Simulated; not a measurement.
# Where the states of glassy 69SiO₂-10CaO-10Na₂O-10BaO (mol %) lie

Glassy 69SiO₂-10CaO-10Na₂O-10BaO (mol %). The cell has 81 atoms. It was melted and quenched with a classical force field, then relaxed with the functional used here. Calculated with the PBE functional (a plane-wave cutoff of 420 eV and the Γ point alone). The curves show what each element contributes.

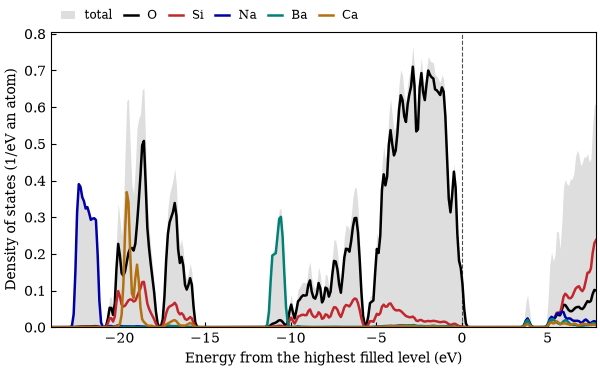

The gap between the highest filled and the lowest empty level is 3.8 eV. Only the Γ point was run; other k-points may narrow this a little. The uppermost 1.5 eV of filled states are almost all O p. The coloured curves come from projections on atomic orbitals, which miss part of the empty states. The lone peak at 3.8 eV is a single level: the Γ point catches only the bottom of that band, and more k-points would fill the empty stretch above it. PBE as a rule gives too small a gap. This cell is one sample of the disorder; single levels at the edges of the gap, and with them its width, differ from sample to sample.

Measured cost: 17 s on 4 threads of Arm Neoverse V1, shared host (SCF and DOS, PBE, Ba3Na6Ca3Si20O49, 81 atoms, k-mesh 1×1×1, cutoff 420 eV).
